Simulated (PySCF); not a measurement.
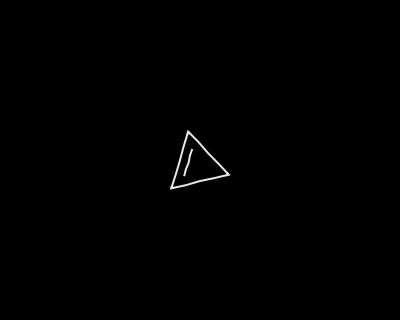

Source: calculation with PySCF.

2D structure.

Write the SMILES.

Answer. C1=CC1

What is the molecular formula?

Answer. C3H4.

An optimisation with PBE0-D3(BJ)/def2-SVP gave a structure of which point group?

Answer. C2v.

Cost: the PBE0-D3(BJ)/def2-SVP geometry optimisation behind this (7 atoms in its input) took 2.6 s of wall time on one thread (processor not recorded).
